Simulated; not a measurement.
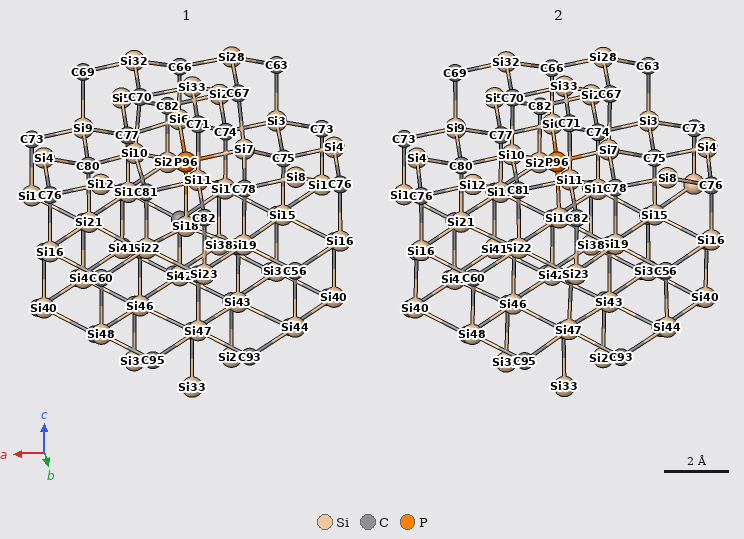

Two geometries of a defect cell of composition Si₄₈C₄₇P (cell charge +1), drawn at one scale. One is the start of a relaxation, the other its converged end. A ball-and-stick model of the atoms within 5.8 Å of the atom that moves most (axes of the cell of the calculation (origin shifted)), seen from a free direction.

Theory: DFT, PBEsol, PAW, plane waves. (plane-wave cutoff 420 eV; k-point mesh 1 × 1 × 1; mesh shifted by (0.25, 0.25, 0.25); no spin polarisation; atoms relaxed in a fixed cell; force threshold 0.03 eV/Å; at most 80 steps)

Q: Which of the two is the end point?

A: Structure 1 is the relaxed one. Over 3 accepted moves (4 points after the start) the energy falls by 6.296 eV per cell of the calculation. The largest force component goes from 10 to 0.025 eV/Å. 1 step only repeated the SCF at the same geometry. The largest move is that of a Si atom, 0.28 Å roughly along −c. Largest moves by element: Si 0.28 Å, C 0.10 Å, P 0.03 Å. The cell stays as it was. Among the contacts that change: Si–Si 3.049 → 3.506 Å, Si–Si 3.080 → 3.520 Å, Si–Si 3.095 → 3.512 Å, Si–Si 3.078 → 3.482 Å. Bond angles that change, for instance: Si–C–Si 111.1° → 102.6°, C–Si–P 111.5° → 103.2°, Si–C–Si 110.8° → 102.5°.

Limits of the set-up: the cell is charged, on a uniform background, and energies carry no finite-size correction.

The run behind this (96 atoms in its input, 3 SCF iterations) needed 54 s (wall time) on 7 threads (processor not recorded). The program was a development build.
